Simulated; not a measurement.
System: EuYNiSbPb$_{3}$ (interface cell), 7 atoms in the cell.

```
Pb Eu Y Sb Ni
1.0
     4.56066    0.08943    0.05515
     0.08943    4.65365    0.16784
     0.10311    0.31379    8.72037
Pb Eu Y Sb Ni
3 1 1 1 1
Direct
  0.43168 0.95865 0.15936
  0.96328 0.52120 0.13817
  0.03106 0.89996 0.46740
  0.45679 0.51586 0.43144
  0.82577 0.66512 0.72932
  0.37103 0.10730 0.75356
  0.90627 0.16168 0.89972
```

Computed with an electronic-structure code: DFT with r2SCAN, PAW plane waves, spin-polarised, 4×4×2 k mesh, Fermi-Dirac smearing of 0.1 eV.

Predict the main features of the density of states.

It is a metal. The density of states at the Fermi level isn't well fixed here: it changes fast, and within 0.3 eV it runs from 3.1 to 9.6 per eV and cell. By projected weight, the states within 0.3 eV of the Fermi level are Pb (35 %), Eu (25 %), Ni (15 %) and Y (10 %). The two spin channels differ: the cell has a net moment of 7.0 μB, with spin up in the majority.

The atoms aren't at rest in this cell (largest force 5.8 eV/Å), so the relaxed material can differ. Spin-orbit coupling is left out, which matters for Pb and Eu.

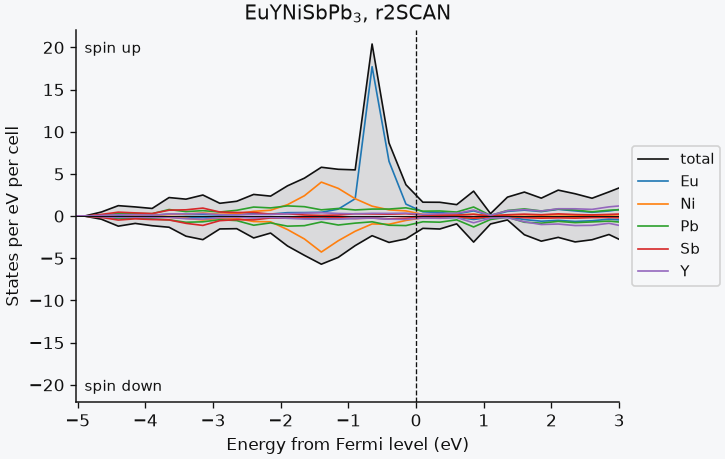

Density of states. Energies are counted from the Fermi level. The partial curves are projected on Löwdin-orthogonalised atomic shells. Spin-down states are drawn negative.

The run behind this (7 atoms in its input) took 6.5 min on one thread (processor not recorded). The program was a development build.
